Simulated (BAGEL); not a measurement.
**AlHOF2 (SMILES [OH][Al]([F])[F]): levels of theory compared**

We compute a comparison of 4 runs (B3LYP/6-31G*, B3LYP/6-311+G**, PBE0/6-311+G**, RI-MP2/6-311+G**) of AlHOF2. 

The results are computed with BAGEL 1.2.2.

## (1) The structure to begin with

AlHOF2 has 5 atoms, charge 0, and is taken as a singlet. As SMILES, `[OH][Al]([F])[F]`. Geometry: relaxed at PBE0-D4/def2-TZVP.

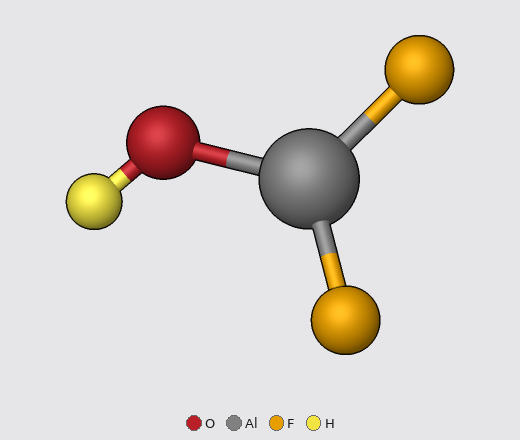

The structure, seen from a chosen angle (oxygen red, aluminium grey, fluorine amber, hydrogen yellow).

## (2) A single-point energy at B3LYP/6-31G(d) (density fitting with qzvpp-jkfit, spherical functions) (run 1)

File input.json:

```json
{ "bagel" : [

{
  "title" : "molecule",
  "basis" : "6-31gs.json",
  "df_basis" : "qzvpp-jkfit",
  "angstrom" : true,
  "geometry" : [
    { "atom" : "O", "xyz" : [       0.004500,       1.227000,       0.002400 ] },
    { "atom" : "Al", "xyz" : [       0.185700,      -0.435200,       0.092100 ] },
    { "atom" : "F", "xyz" : [       1.487400,      -1.050600,       0.862600 ] },
    { "atom" : "F", "xyz" : [      -0.897900,      -1.471800,      -0.566700 ] },
    { "atom" : "H", "xyz" : [      -0.729900,       1.657100,      -0.431800 ] }
  ]
},

{ "title" : "ks", "xc_func" : "b3lyp" },

{ "title" : "print", "file" : "orbitals.molden", "orbitals" : true }

]}
```

The basis set 6-31G* is read from a file made from the Basis Set Exchange's data (not shown).

The run is started by

```
$ BAGEL_NUM_THREADS=1 BAGEL input.json > input.out
```

The log of the run:

```text
* using 1 threads per process

  ===============================================================
  ===============================================================

  *** Geometry ***

  { "atom" : "O", "xyz" : [      0.008504,      2.318694,      0.004535 ] },
  { "atom" : "Al", "xyz" : [      0.350922,     -0.822409,      0.174044 ] },
  { "atom" : "F", "xyz" : [      2.810779,     -1.985346,      1.630078 ] },
  { "atom" : "F", "xyz" : [     -1.696785,     -2.781299,     -1.070908 ] },
  { "atom" : "H", "xyz" : [     -1.379311,      3.131465,     -0.815984 ] },

  Number of auxiliary basis functions:      377

  Since a DF basis is specified, we compute 2- and 3-index integrals:
    o Being stored without compression. Storage requirement is 0.012 GB

  Number of basis functions:       62
  Number of electrons      :       40

    * METHOD: MOLECULE                             0.10

  *** Kohn-Sham DFT ***

    * Removing 7631 points whose weight is below 1.00e-10
    * Grid points: 66899

  === Nuclear Repulsion ===
   160.4774987673

       - DIIS with orbital gradients will be used.

  === KS iteration (b3lyp / 6-31gs.json) ===
      0       -499.55052876          0.15289290           0.13
      1       -483.04941771          0.22730466           0.11
      2       -474.24362746          0.15224379           0.10
      3       -450.04497649          0.32869037           0.10
      4       -489.51693101          0.17469401           0.10
      5       -512.09891076          0.11685094           0.10
      6       -506.59000373          0.15872972           0.10
      7       -515.27468887          0.10345874           0.10
      8       -500.87853547          0.19415167           0.10
      9       -517.28350974          0.05406785           0.10
     10       -518.01684882          0.02038895           0.10
     11       -518.01714803          0.02050787           0.10
     12       -518.12400032          0.00240534           0.10
     13       -518.12519773          0.00105956           0.10
     14       -518.12548151          0.00015391           0.10
     15       -518.12548729          0.00001351           0.10
     16       -518.12548733          0.00000324           0.10
     17       -518.12548733          0.00000120           0.10
     18       -518.12548733          0.00000089           0.10
     19       -518.12548733          0.00000028           0.10
     20       -518.12548733          0.00000005           0.10
     21       -518.12548733          0.00000001           0.10
     22       -518.12548733          0.00000001           0.10
    * SCF iteration converged.

    * Permanent dipole moment:
           (    0.543944,    -0.492126,     0.319486) a.u.

    * METHOD: KS                                   2.44

    * METHOD: PRINT                                0.01

  ===============================================================
```

Run time: 2.7 s. Hardware: 1 thread of Arm Neoverse V2, shared host; peak memory 0.23 GiB.

## (3) The energy at B3LYP/6-311+G(d,p) (density fitting with qzvpp-jkfit) (run 2)

File dft.json:

```json
{ "bagel" : [

{
  "title" : "molecule",
  "basis" : "6-311+gss.json",
  "df_basis" : "qzvpp-jkfit",
  "angstrom" : "true",
  "geometry" : [
    { "atom" : "O", "xyz" : [    0.004500,    1.227000,    0.002400 ] },
    { "atom" : "Al", "xyz" : [    0.185700,   -0.435200,    0.092100 ] },
    { "atom" : "F", "xyz" : [    1.487400,   -1.050600,    0.862600 ] },
    { "atom" : "F", "xyz" : [   -0.897900,   -1.471800,   -0.566700 ] },
    { "atom" : "H", "xyz" : [   -0.729900,    1.657100,   -0.431800 ] }
  ]
},
{
  "title" : "ks",
  "xc_func" : "b3lyp"
},
{
  "title" : "print",
  "file" : "orbitals.molden",
  "orbitals" : "true"
}

]}
```

The basis set 6-311+G** is read from a file made from the Basis Set Exchange's data (not shown).

The run is started by

```
$ BAGEL_NUM_THREADS=1 BAGEL dft.json > dft.out
```

The log of the run:

```text
* using 1 threads per process

  ===============================================================
  ===============================================================

  *** Geometry ***

  { "atom" : "O", "xyz" : [      0.008504,      2.318694,      0.004535 ] },
  { "atom" : "Al", "xyz" : [      0.350922,     -0.822409,      0.174044 ] },
  { "atom" : "F", "xyz" : [      2.810779,     -1.985346,      1.630078 ] },
  { "atom" : "F", "xyz" : [     -1.696785,     -2.781299,     -1.070908 ] },
  { "atom" : "H", "xyz" : [     -1.379311,      3.131465,     -0.815984 ] },

  Number of auxiliary basis functions:      377

  Since a DF basis is specified, we compute 2- and 3-index integrals:
    o Being stored without compression. Storage requirement is 0.031 GB

  Number of basis functions:      102
  Number of electrons      :       40

    * METHOD: MOLECULE                             0.12

  *** Kohn-Sham DFT ***

    * Removing 7631 points whose weight is below 1.00e-10
    * Grid points: 66899

  === Nuclear Repulsion ===
   160.4774987673

       - DIIS with orbital gradients will be used.

  === KS iteration (b3lyp / 6-311+gss.json) ===
      0       -409.60698020          0.30604525           0.21
      1       -297.85373917          0.25519710           0.21
      2       -457.09667350          0.25159399           0.21
      3       -491.09039039          0.12593016           0.21
      4       -511.13377768          0.12796035           0.21
      5       -517.74178542          0.04197893           0.21
      6       -517.65592011          0.05052647           0.21
      7       -518.21867460          0.01279275           0.21
      8       -518.23616447          0.00996518           0.21
      9       -518.25240711          0.00683600           0.21
     10       -518.26380282          0.00029553           0.21
     11       -518.26382920          0.00007208           0.21
     12       -518.26383048          0.00001721           0.21
     13       -518.26383056          0.00000229           0.21
     14       -518.26383056          0.00000184           0.21
     15       -518.26383056          0.00000017           0.21
     16       -518.26383056          0.00000009           0.22
     17       -518.26383056          0.00000003           0.21
     18       -518.26383056          0.00000001           0.21
     19       -518.26383056          0.00000000           0.20
    * SCF iteration converged.

    * Permanent dipole moment:
           (    0.558188,    -0.529215,     0.327567) a.u.

    * METHOD: KS                                   4.45

    * METHOD: PRINT                                0.02

  ===============================================================
```

Wall time 4.8 s (1 thread of Arm Neoverse V2, shared host); peak memory 0.33 GiB.

Run 3 isn't shown in full; the table further down has it.

## (4) The energy at RI-MP2/6-311+G(d,p) (density fitting with qzvpp-jkfit) (run 4)

File mp2.json:

```json
{ "bagel": [

{
  "title": "molecule",
  "basis": "6-311+gss.json",
  "df_basis": "qzvpp-jkfit",
  "angstrom": "true",
  "geometry": [
    { "atom": "O", "xyz": [    0.004500,    1.227000,    0.002400 ] },
    { "atom": "Al", "xyz": [    0.185700,   -0.435200,    0.092100 ] },
    { "atom": "F", "xyz": [    1.487400,   -1.050600,    0.862600 ] },
    { "atom": "F", "xyz": [   -0.897900,   -1.471800,   -0.566700 ] },
    { "atom": "H", "xyz": [   -0.729900,    1.657100,   -0.431800 ] }
  ]
},
{ "title": "hf" },
{ "title": "mp2", "ncore": 8 }

]}
```

The basis set 6-311+G** is read from a file made from the Basis Set Exchange's data (not shown).

The run is started by

```
$ BAGEL_NUM_THREADS=1 BAGEL mp2.json > mp2.out
```

The log of the run:

```text
* using 1 threads per process

  ===============================================================
  ===============================================================

  *** Geometry ***

  { "atom" : "O", "xyz" : [      0.008504,      2.318694,      0.004535 ] },
  { "atom" : "Al", "xyz" : [      0.350922,     -0.822409,      0.174044 ] },
  { "atom" : "F", "xyz" : [      2.810779,     -1.985346,      1.630078 ] },
  { "atom" : "F", "xyz" : [     -1.696785,     -2.781299,     -1.070908 ] },
  { "atom" : "H", "xyz" : [     -1.379311,      3.131465,     -0.815984 ] },

  Number of auxiliary basis functions:      377

  Since a DF basis is specified, we compute 2- and 3-index integrals:
    o Being stored without compression. Storage requirement is 0.031 GB

  Number of basis functions:      102
  Number of electrons      :       40

    * METHOD: MOLECULE                             0.13

  *** RHF ***

  === Nuclear Repulsion ===
   160.4774987673

      * DIIS with orbital gradients will be used.

  === RHF iteration (6-311+gss.json) ===
      0       -516.00818164          0.04267295           0.04
      1       -516.28484233          0.03184514           0.04
      2       -516.53864369          0.00114883           0.04
      3       -516.53942978          0.00029335           0.05
      4       -516.53946723          0.00014503           0.04
      5       -516.53947524          0.00003317           0.04
      6       -516.53947613          0.00000819           0.05
      7       -516.53947619          0.00000199           0.04
      8       -516.53947619          0.00000072           0.04
      9       -516.53947619          0.00000035           0.05
     10       -516.53947619          0.00000010           0.04
     11       -516.53947619          0.00000004           0.04
     12       -516.53947619          0.00000001           0.04
     13       -516.53947619          0.00000000           0.04
    * SCF iteration converged.

    * Permanent dipole moment:
           (    0.598799,    -0.532510,     0.351779) a.u.

    * METHOD: HF                                   0.72

  *** RHF ***

  === Nuclear Repulsion ===
   160.4774987673

      * DIIS with orbital gradients will be used.

  === RHF iteration (6-311+gss.json) ===
      0       -516.53947619          0.00000000           0.04
    * SCF iteration converged.

    * Permanent dipole moment:
           (    0.598799,    -0.532510,     0.351779) a.u.

  === DF-MP2 calculation ===

    * freezing 8 orbitals
    * 3-index integral transformation done
    * assembly done

      MP2 correlation energy:   -0.6836854961      0.03

      MP2 total energy:       -517.2231616871

    * METHOD: MP2                                  0.12

  ===============================================================
```

It took 1.1 s on 1 thread of Arm Neoverse V2, shared host; peak memory 0.11 GiB.

## (5) Overview of the runs

| run | level | frozen core orbitals | energy (Eh) | dipole moment (D) | HOMO energy (eV) | LUMO energy (eV) | wall time |
| --- | --- | --- | --- | --- | --- | --- | --- |
| 1 | B3LYP/6-31G* (density fitting with qzvpp-jkfit, spherical functions) | – | -518.125487 | 2.03 | -9.18 | -1.16 | 2.7 s |
| 2 | B3LYP/6-311+G** (density fitting with qzvpp-jkfit) | – | -518.263831 | 2.12 | -9.83 | -1.78 | 4.8 s |
| 3 | PBE0/6-311+G** (density fitting with qzvpp-jkfit) | – | -517.850234 | 2.13 | -10.10 | -1.44 | 4.5 s |
| 4 | RI-MP2/6-311+G** (density fitting with qzvpp-jkfit) | 8 | -517.223162 | – | – | – | 1.1 s |

## (6) Summary of results

| quantity | value |
| --- | --- |
| run 4: total energy | -517.22316 Eh |
| run 4: correlation energy (8 core orbitals frozen) | -683.7 mEh |

What this shows: Over runs 1, 2, 3 the dipole moment (its size) runs from 2.03 D (B3LYP/6-31G*) to 2.13 D (PBE0/6-311+G**). The two ends differ in method and basis. Over runs 1, 2, 3 the HOMO–LUMO gap runs from 8.02 eV (B3LYP/6-31G*) to 8.66 eV (PBE0/6-311+G**). Totals of different functionals can't be ranked against each other. All runs together took 13 s, the longest 4.8 s.
